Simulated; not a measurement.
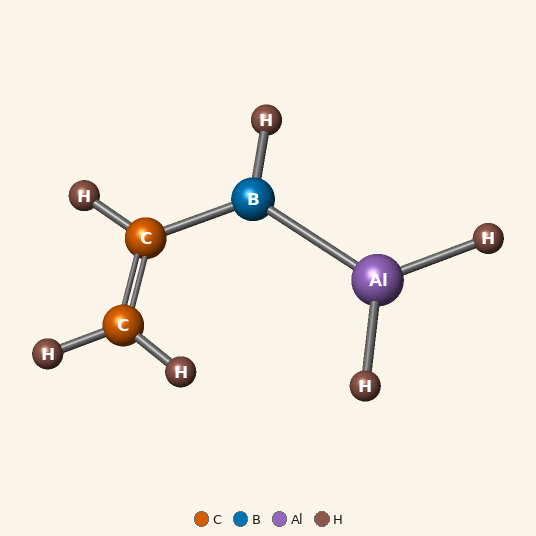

The computed structure is the end point of a PBE0-D4/def2-TZVP optimisation. No frequency run is at hand to confirm it as a minimum. Method: RKS PBE0-D4/def2-TZVP.

Predict the main results.

The species is C2H6AlB (`C=C[BH][AlH2]`).
- dipole moment: 1.89 D
- dispersion correction: −14.5 kJ/mol

Timing: the PBE0-D4/def2-TZVP relaxation behind this (10 atoms in its input) needed 29 s on 2 threads of Arm Neoverse V2. The host was shared, and the program was a development build.
